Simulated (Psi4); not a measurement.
## CHClFGeN: excited-state calculation

CHClFGeN, computed with TDA (CAM-B3LYP)/def2-SVP, RKS (Psi4 1.11).

The geometry comes from this level: PBE0-D4/def2-TZVP.

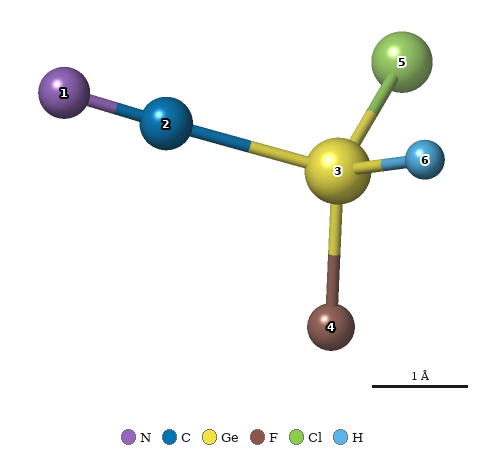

Figure 1. The input geometry (ball-and-stick view, seen at a tilt; atoms are numbered from 1 in the order of the input). Sticks mark near contacts. Bond lengths as drawn: Cl–Ge 2.11 Å, C–Ge 1.91 Å, C–N 1.15 Å, F–Ge 1.72 Å and Ge–H 1.52 Å.

Input file (calc.dat):
```python
memory 1600 mb

molecule {
  0 1
  N     -1.036900    -2.307000     0.030700
  C     -0.544000    -1.267300     0.040100
  Ge     0.237100     0.477900     0.107700
  F      1.896000     0.253800    -0.276600
  Cl    -0.627600     1.648100    -1.423900
  H      0.117300     1.130400     1.475800
  units angstrom
  symmetry c1
}

set {
  basis                def2-SVP
  puream               true
  scf_type             pk
  dft_radial_points    99
  dft_spherical_points 590
  save_jk              true
}

from psi4.driver.procrouting.response.scf_response import tdscf_excitations
e, wfn = energy('cam-b3lyp', return_wfn=True)
states = tdscf_excitations(wfn, states=4, tda=True)
print_variables()
```

Run on 1 thread of AMD EPYC (Zen 4), 24 GiB of memory available, shared host.

Command:
```bash
psi4 calc.dat calc.out -n 1
```

Log:
```
Psi4 1.11 release

   => Loading Basis Set <=

    Name: DEF2-SVP
    Role: ORBITAL
    Keyword: BASIS

         ---------------------------------------------------------
                                   SCF
                              RKS Reference
                        1 Threads,   1525 MiB Core
         ---------------------------------------------------------

  ==> Geometry <==

    Molecular point group: c1
    Full point group: C1

    Geometry (in Angstrom), charge = 0, multiplicity = 1:

       Center              X                  Y                   Z               Mass
    ------------   -----------------  -----------------  -----------------  -----------------
         N           -1.105794177654    -2.638876480622     0.319192877839    14.003074004430
         C           -0.612894177654    -1.599176480622     0.328592877839    12.000000000000
         GE           0.168205822346     0.146023519378     0.396192877839    73.921177761000
         F            1.827105822346    -0.078076480622     0.011892877839    18.998403162730
         CL          -0.696494177654     1.316223519378    -1.135407122161    34.968852682000
         H            0.048405822346     0.798523519378     1.764292877839     1.007825032230

  Running in c1 symmetry.

  Rotational constants: A =      0.12118  B =      0.06963  C =      0.05042 [cm^-1]
  Rotational constants: A =   3632.83780  B =   2087.59149  C =   1511.54754 [MHz]
  Nuclear repulsion =  429.988124813703280

  Charge       = 0
  Multiplicity = 1
  Electrons    = 72
  Nalpha       = 36
  Nbeta        = 36

  ==> Algorithm <==

  SCF Algorithm Type is PK.
  DIIS enabled.
  MOM disabled.
  Fractional occupation disabled.
  Guess Type is SAD.
  Energy threshold   = 1.00e-06
  Density threshold  = 1.00e-06
  Integral threshold = 1.00e-12

  ==> Primary Basis <==

  Basis Set: DEF2-SVP
    Blend: DEF2-SVP
    Number of shells: 41
    Number of basis functions: 97
    Number of Cartesian functions: 104
    Spherical Harmonics?: true
    Max angular momentum: 2

  ==> DFT Potential <==

   => LibXC <=

    Version 7.1.2

   => Composite Functional: CAM-B3LYP <=

    CAM-B3LYP Hyb-GGA Exchange-Correlation Functional

    Deriv               =              1
    GGA                 =           TRUE
    Meta                =          FALSE

    Exchange Hybrid     =           TRUE
    MP2 Hybrid          =          FALSE

   => Exchange Functionals <=

    0.3500         Becke 88 [omega = 0.3300]
    0.4600   Short-range recipe for B88 functional - erf [omega = 0.3300]

   => Exact (HF) Exchange <=

    0.4600            HF,LR [omega = 0.3300]
    0.1900               HF

   => Correlation Functionals <=

    0.1900   Vosko, Wilk & Nusair (VWN5)
    0.8100   Lee, Yang & Parr

   => LibXC Density Thresholds  <==

    XC_HYB_GGA_XC_CAM_B3LYP:  1.00E-14

   => Molecular Quadrature <=

    Radial Scheme          =       TREUTLER
    Pruning Scheme         =           NONE
    Nuclear Scheme         =       TREUTLER

    Blocking Scheme        =         OCTREE
    BS radius alpha        =              1
    Pruning alpha          =              1
    Radial Points          =             99
    Spherical Points       =            590
    Total Points           =         331776
    Total Blocks           =           2467
    Max Points             =            256
    Max Functions          =             93
    Weights Tolerance      =       1.00E-15

  ==> Integral Setup <==

  Using in-core PK algorithm.
   Calculation information:
      Number of atoms:                   6
      Number of AO shells:              41
      Number of primitives:             89
      Number of atomic orbitals:       104
      Number of basis functions:        97

      Integral cutoff                 1.00e-12
      Number of threads:                 1

  Performing in-core PK
  Using 33893643 doubles for integral storage.
  We computed 299176 shell quartets total.
  Whereas there are 371091 unique shell quartets.

  Computing range-separated integrals for PK
  We computed 299176 wK shell quartets total.
  Whereas there are 371091 wK unique shell quartets.

  ==> DiskJK: Disk-Based J/K Matrices <==

    J tasked:                  Yes
    K tasked:                  Yes
    wK tasked:                 Yes
    Omega:               3.300E-01
    Memory [MiB]:              675
    Schwarz Cutoff:          1E-12

  Cached 50.0% of DFT collocation blocks in 0.310 [GiB].

  Minimum eigenvalue in the overlap matrix is 3.9522294927E-03.
  Reciprocal condition number of the overlap matrix is 1.0026699639E-03.
    Using symmetric orthogonalization.

  ==> Pre-Iterations <==

  SCF Guess: Superposition of Atomic Densities via on-the-fly atomic UHF (no occupation information).

   -------------------------
    Irrep   Nso     Nmo
   -------------------------
     A         97      97
   -------------------------
    Total      97      97
   -------------------------

  ==> Iterations <==

                        Total Energy        Delta E     RMS |[F,P]|

   @RKS iter SAD: -2726.21129259907639   -2.72621e+03   0.00000e+00
   @RKS iter   1: -2728.84513090957307   -2.63384e+00   2.42646e-02 DIIS/ADIIS
   @RKS iter   2: -2728.22288169993135    6.22249e-01   3.49436e-02 DIIS/ADIIS
   @RKS iter   3: -2730.06279864240969   -1.83992e+00   1.32569e-03 DIIS/ADIIS
   @RKS iter   4: -2730.06362000328954   -8.21361e-04   1.12331e-03 DIIS/ADIIS
   @RKS iter   5: -2730.06808976116145   -4.46976e-03   2.24973e-04 DIIS/ADIIS
   @RKS iter   6: -2730.06827983804806   -1.90077e-04   9.30029e-05 DIIS
   @RKS iter   7: -2730.06831094706922   -3.11090e-05   2.55946e-05 DIIS
   @RKS iter   8: -2730.06831384910674   -2.90204e-06   2.71928e-06 DIIS
   @RKS iter   9: -2730.06831391759624   -6.84895e-08   6.95386e-07 DIIS
  Energy and wave function converged.

  ==> Post-Iterations <==

   Electrons on quadrature grid:
      Ntotal   =   72.0000005558 ; deviation = 5.558e-07

    Orbital Energies [Eh]
    ---------------------

    Doubly Occupied:

       1A   -398.875521     2A   -101.603471     3A    -49.932794
       4A    -44.469436     5A    -44.469124     6A    -44.468273
       7A    -24.768326     8A    -14.436954     9A    -10.312527
      10A     -9.559146    11A     -7.327468    12A     -7.320029
      13A     -7.319709    14A     -6.396963    15A     -4.574060
      16A     -4.572954    17A     -4.569662    18A     -1.407967
      19A     -1.398144    20A     -1.394394    21A     -1.393163
      22A     -1.392834    23A     -1.234379    24A     -1.004049
      25A     -0.936065    26A     -0.710326    27A     -0.574929
      28A     -0.541178    29A     -0.529420    30A     -0.493148
      31A     -0.469932    32A     -0.452506    33A     -0.441738
      34A     -0.435814    35A     -0.418474    36A     -0.412447

    Virtual:

      37A     -0.005697    38A      0.003725    39A      0.035657
      40A      0.096288    41A      0.124074    42A      0.139047
      43A      0.179790    44A      0.255433    45A      0.298006
      46A      0.366122    47A      0.430324    48A      0.443754
      49A      0.479681    50A      0.493114    51A      0.565541
      52A      0.597033    53A      0.613677    54A      0.645104
      55A      0.688968    56A      0.722543    57A      0.749553
      58A      0.774155    59A      0.841450    60A      0.845390
      61A      0.871327    62A      0.901185    63A      0.915287
      64A      0.943955    65A      0.963148    66A      1.019681
      67A      1.026431    68A      1.034664    69A      1.211463
      70A      1.299868    71A      1.308120    72A      1.343407
      73A      1.393281    74A      1.584542    75A      1.605614
      76A      1.661323    77A      1.686770    78A      1.748074
      79A      1.775389    80A      1.821719    81A      1.917750
      82A      2.303722    83A      2.315243    84A      2.354693
      85A      2.434821    86A      2.479691    87A      2.499475
      88A      2.607111    89A      2.791512    90A      2.918058
      91A      2.925823    92A      3.153563    93A      3.158201
      94A      3.198781    95A      3.213326    96A      3.368522
      97A      3.552153

    Final Occupation by Irrep:
              A
    DOCC [    36 ]
    NA   [    36 ]
    NB   [    36 ]

  @RKS Final Energy: -2730.06831391759624

   => Energetics <=

    Nuclear Repulsion Energy =            429.9881248137032799
    One-Electron Energy =               -4649.5086951203429635
    Two-Electron Energy =                1589.9760598589157325
    DFT Exchange-Correlation Energy =    -100.5238034698720639
    Empirical Dispersion Energy =           0.0000000000000000
    VV10 Nonlocal Energy =                  0.0000000000000000
    Total Energy =                      -2730.0683139175962424

Computation Completed

Properties will be evaluated at   0.000000,   0.000000,   0.000000 [a0]

Properties computed using the SCF density matrix

 Multipole Moments:

 ------------------------------------------------------------------------------------
     Multipole            Electronic (a.u.)      Nuclear  (a.u.)        Total (a.u.)
 ------------------------------------------------------------------------------------

 L = 1.  Multiply by 2.5417464519 to convert [e a0] to [Debye]
 Dipole X            :          2.5745621           -2.6142108           -0.0396487
 Dipole Y            :          2.7118491           -1.7438517            0.9679973
 Dipole Z            :          1.6125695           -1.0327595            0.5798100
 Magnitude           :                                                    1.1290574

 ------------------------------------------------------------------------------------

	total time  =         11 seconds =       0.18 minutes

******************************************************************************************
**********                               WARNING                                **********
**********       The names of excited state variables changed between 1.5       **********
**********     and 1.6. For a quick solution, remove the symmetry specifier     **********
**********   from the variable name. For full details, see 'Notes on Psivars'   **********
**********                        in the documentation.                         **********
******************************************************************************************

         ---------------------------------------------------------
                         TDSCF excitation energies
         ---------------------------------------------------------

  ==> Options <==

     Residual threshold  : 1.0000e-04
     Initial guess       : denominators
     Reference           : RHF
     Solver type         : TDA (Davidson)

  ==> Requested Excitations <==

      4 singlet states with A symmetry

  ==> Seeking the lowest 4 singlet states with A symmetry

                         Generalized Davidson Solver

  ==> Options <==

    Max number of iterations        = 60
    Eigenvector tolerance           = 1.0000e-04
    Max number of expansion vectors = 800

  => Iterations <=
                           Max[D[value]]     Max[|R|]   # vectors
  DavidsonSolver iter   1:   2.86207e-01  5.35554e-02     16
  DavidsonSolver iter   2:   1.46434e-02  3.50876e-02     20
  DavidsonSolver iter   3:   1.17099e-03  1.03640e-02     24
  DavidsonSolver iter   4:   1.73240e-04  4.11961e-03     28
  DavidsonSolver iter   5:   2.57420e-05  1.86867e-03     32
  DavidsonSolver iter   6:   3.41599e-06  4.46654e-04     36
  DavidsonSolver iter   7:   2.64683e-07  1.26660e-04     40
  DavidsonSolver iter   8:   2.13584e-08  3.43173e-05     43      Converged

******************************************************************************************
**********                               WARNING                                **********
**********  Length-gauge rotatory strengths are **NOT** gauge-origin invariant  **********
******************************************************************************************

                                    Excitation Energy         Total Energy        Oscillator Strength             Rotatory Strength
     #   Sym: GS->ES (Trans)        au              eV              au          au (length)    au (velocity)    au (length)    au (velocity)
    ---- -------------------- --------------- --------------- --------------- --------------- --------------- --------------- ---------------
     1        A->A (1 A)       0.26116         7.10662        -2729.80715      0.0008          0.0006         -0.0019         -0.0015
     2        A->A (1 A)       0.27283         7.42400        -2729.79549      0.0022          0.0017          0.0038          0.0030
     3        A->A (1 A)       0.27309         7.43122        -2729.79522      0.0041          0.0066          0.0015          0.0027
     4        A->A (1 A)       0.27785         7.56063        -2729.79047      0.0145          0.0206          0.0284          0.0354

Contributing excitations
Only contributions with abs(coeff) > 1.00e-01 will be printed:

Excited State    1 (1 A):   0.26116 au   174.46 nm f = 0.0008
  Sums of squares: Xssq =  1.000000e+00
     31a  ->  37a    -0.213128 ( 4.542%)
     33a  ->  38a    -0.356569 (12.714%)
     33a  ->  39a     0.177320 ( 3.144%)
     34a  ->  37a     0.782175 (61.180%)
     34a  ->  41a     0.236339 ( 5.586%)
     35a  ->  37a    -0.160680 ( 2.582%)
     35a  ->  38a     0.142877 ( 2.041%)
     36a  ->  37a    -0.126019 ( 1.588%)

Excited State    2 (1 A):   0.27283 au   167.00 nm f = 0.0022
  Sums of squares: Xssq =  1.000000e+00
     31a  ->  38a     0.129701 ( 1.682%)
     32a  ->  37a    -0.130048 ( 1.691%)
     33a  ->  37a     0.562454 (31.635%)
     33a  ->  41a     0.175475 ( 3.079%)
     34a  ->  37a    -0.122757 ( 1.507%)
     34a  ->  38a    -0.552883 (30.568%)
     34a  ->  39a     0.235432 ( 5.543%)
     35a  ->  37a    -0.283871 ( 8.058%)
     36a  ->  37a    -0.318685 (10.156%)

Excited State    3 (1 A):   0.27309 au   166.84 nm f = 0.0041
  Sums of squares: Xssq =  1.000000e+00
     32a  ->  39a     0.104494 ( 1.092%)
     33a  ->  37a    -0.111581 ( 1.245%)
     33a  ->  38a     0.529938 (28.083%)
     33a  ->  39a    -0.267416 ( 7.151%)
     33a  ->  40a     0.116163 ( 1.349%)
     33a  ->  43a    -0.117989 ( 1.392%)
     34a  ->  37a     0.358241 (12.834%)
     35a  ->  38a    -0.355457 (12.635%)
     36a  ->  37a    -0.232739 ( 5.417%)
     36a  ->  38a    -0.485094 (23.532%)

Excited State    4 (1 A):   0.27785 au   163.99 nm f = 0.0145
  Sums of squares: Xssq =  1.000000e+00
     33a  ->  37a     0.149709 ( 2.241%)
     33a  ->  38a     0.330260 (10.907%)
     33a  ->  39a    -0.180346 ( 3.252%)
     34a  ->  37a     0.207448 ( 4.303%)
     35a  ->  37a    -0.186468 ( 3.477%)
     35a  ->  38a    -0.264326 ( 6.987%)
     36a  ->  37a     0.530221 (28.113%)
     36a  ->  38a     0.556591 (30.979%)
     36a  ->  39a     0.205727 ( 4.232%)

******************************************************************************************
**********                               WARNING                                **********
**********       The names of excited state variables changed between 1.5       **********
**********     and 1.6. For a quick solution, remove the symmetry specifier     **********
**********   from the variable name. For full details, see 'Notes on Psivars'   **********
**********                        in the documentation.                         **********
******************************************************************************************

  Variable Map:
  ----------------------------------------------------------------------------
  "CURRENT ENERGY"              =>   -2730.068313917596
  "CURRENT REFERENCE ENERGY"    =>   -2730.068313917596
  "DD SOLVATION ENERGY"         =>       0.000000000000
  "DFT FUNCTIONAL TOTAL ENERGY" =>   -2730.068313917596
  "DFT TOTAL ENERGY"            =>   -2730.068313917596
  "DFT VV10 ENERGY"             =>       0.000000000000
  "DFT XC ENERGY"               =>    -100.523803469872
  "GRID ELECTRONS ALPHA"        =>      36.000000277924
  "GRID ELECTRONS BETA"         =>      36.000000277924
  "GRID ELECTRONS TOTAL"        =>      72.000000555848
  "NUCLEAR REPULSION ENERGY"    =>     429.988124813703
  "ONE-ELECTRON ENERGY"         =>   -4649.508695120343
  "PCM POLARIZATION ENERGY"     =>       0.000000000000
  "PE ENERGY"                   =>       0.000000000000
  "SCF ITERATION ENERGY"        =>   -2730.068313917596
  "SCF ITERATIONS"              =>       9.000000000000
  "SCF TOTAL ENERGY"            =>   -2730.068313917596
  "TWO-ELECTRON ENERGY"         =>    1589.976059858916
  "XC GRID RADIAL POINTS"       =>      99.000000000000
  "XC GRID SPHERICAL POINTS"    =>     590.000000000000
  "XC GRID TOTAL POINTS"        =>  331776.000000000000

  Array Variable Map:
  ----------------------------------------------------------------------------
  "CURRENT DIPOLE"              =>      -0.039648732940 ... 0.579810038164 1 by 3
  "SCF DIPOLE"                  =>      -0.039648732940 ... 0.579810038164 1 by 3
  "SCF TOTAL ENERGIES"          =>   -2726.211292599076 ... -2730.068313917596 1 by 10

    Psi4 run time: 0:00:41.23
```

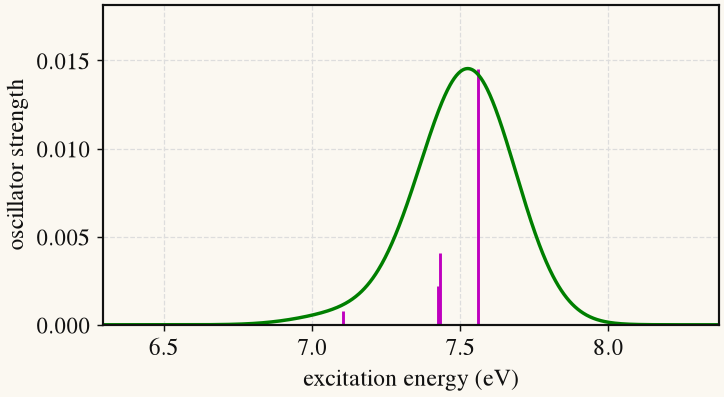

Figure 2. Computed excitations as sticks (degenerate states added up, dark ones marked on the axis), with a Gaussian envelope of 0.35 eV full width at half maximum, scaled to the tallest. Of the 4 states the lowest lies at 7.11 eV (f = 0.001); the strongest line is at 7.56 eV, or 164 nm (f = 0.015).

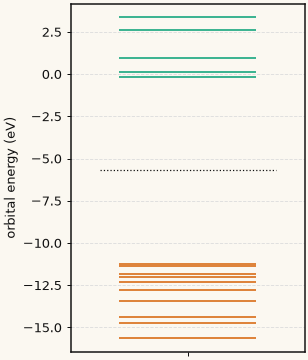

Figure 3. Orbital energies near the frontier; the dotted line parts filled from empty levels, and levels within 0.02 eV of each other stand side by side. Highest filled −11.22 eV, lowest empty −0.15 eV, 11.07 eV apart.

Key numbers:

- outcome: converged
- total energy: −2730.068314 hartree
- basis functions: 97
- HOMO: −11.22 eV
- LUMO: −0.16 eV
- dipole moment: 2.87 D
- lowest excitation: 7.11 eV
- wall time: 43 s
- peak memory: 0.81 GiB
